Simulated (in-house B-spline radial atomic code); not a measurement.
The U¹⁰⁺ ion; electrons: [Xe] 4f14 5d10 6s2 6p2 (high spin). Level of theory: non-relativistic LDA (Slater, VWN5), spin-polarised, spherical fractional occupations, point nucleus, basis-set limit. Computed with an in-house B-spline radial code.

Wanted: the number of electrons inside radius r (solid) and the radial density 4πr²ρ (dashed).

The count levels off at 82 electrons. Half of them lie within 0.309 bohr, 90 % within 0.977 bohr and 99 % within 1.90 bohr. The radial density has minima at 0.021, 0.084 and 0.22 bohr, where the count stands at 1.9, 11.5 and 30.7; these part the shells that the density resolves.

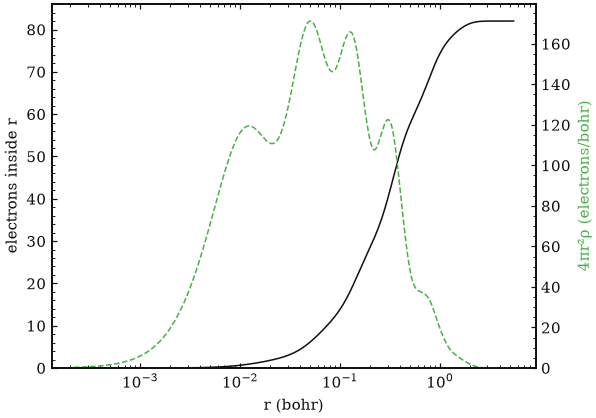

Time and hardware: the run behind this took 0.43 s on one thread (processor not recorded).
